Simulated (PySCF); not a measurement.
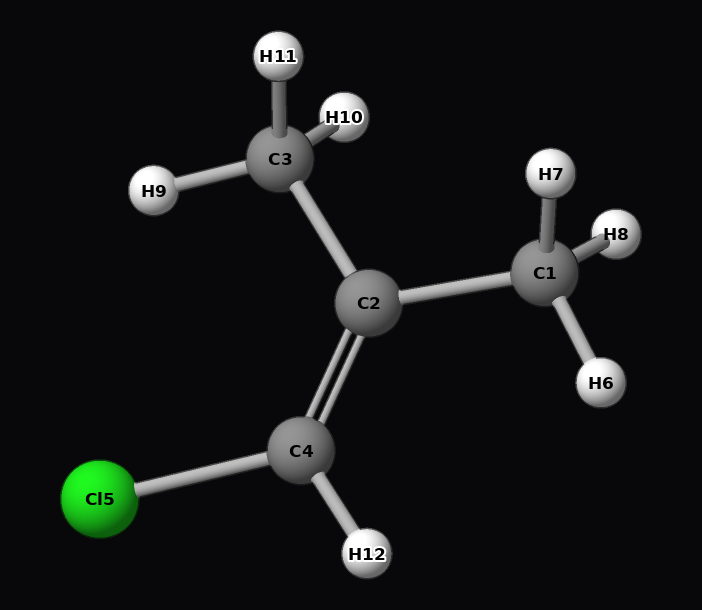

The questions are on isotropic NMR shieldings of the H atoms. The geometry was computed by an optimisation with GFN2-xTB. No frequency run is at hand to confirm it as a minimum. Level of theory: GIAO PBE0/pcSseg-1 NMR shielding, non-relativistic, gas phase (PySCF 2.14.0).

Question: Which H atom is the most shielded (lowest chemical shift)?

Answer: H10, H11 (30.23 ppm).

Question: Which H atom is the least shielded (highest chemical shift)?

Answer: H12 (25.81 ppm).

Question: How wide is the range of H shifts?

Answer: 4.42 ppm.

List the isotropic NMR shieldings of the H atoms.

| atom | σ (ppm) |
| --- | --- |
| H6 | 29.87 |
| H7 | 29.90 |
| H8 | 29.90 |
| H9 | 28.87 |
| H10 | 30.23 |
| H11 | 30.23 |
| H12 | 25.81 |

Time and hardware: the PBE0/pcSseg-1 NMR shielding run behind this (12 atoms in its input) took 15 s of wall time on one thread of Arm Neoverse N1, with a peak memory of 0.56 GiB. The host was shared, so the time is rough.
